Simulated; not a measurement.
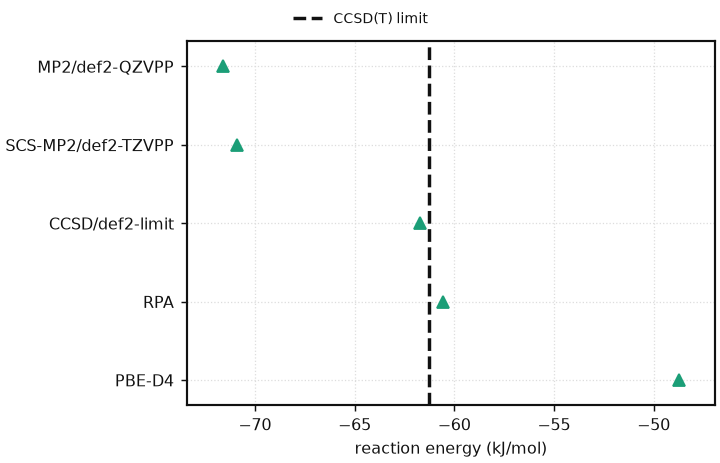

Electronic reaction energy of GaAlNH₅ ([NH2][AlH][GaH2]) + CH₅N (CN) → CH₇AlN₂ (C[NH][AlH][NH2]) + GaH₃ ([GaH3]) (SMILES in brackets) at several levels (functionals in def2-TZVPP unless a basis is named), isolated molecules at PBE0-D4 triple-zeta geometries, minima by their frequencies, no zero-point or thermal terms. The line is frozen-core CCSD(T) at the basis limit (MP2 extrapolated from triple and quadruple zeta, plus CCSD(T) less MP2 in a smaller set). RPA holds a correlation term that converges slowly with the basis, so part of the distance to the limit is basis error. The distance of MP2/def2-QZVPP and SCS-MP2/def2-TZVPP to the limit includes basis error.

What range do the values span, the line included?

From −71.6 kJ/mol (MP2/def2-QZVPP) to −48.8 kJ/mol (PBE-D4).

Give the values.

```csv
level,kJ/mol,less CCSD(T) limit
MP2/def2-QZVPP,−71.6,−10.3
SCS-MP2/def2-TZVPP,−70.9,−9.6
CCSD/def2-limit,−61.7,−0.4
RPA,−60.6,0.7
PBE-D4,−48.8,12.5
CCSD(T) limit,−61.3,0.0
```

Note: no scalar relativity up to krypton; outer-core shells are correlated without core-valence functions, which makes the correlated values less sure; one conformer of each flexible molecule.
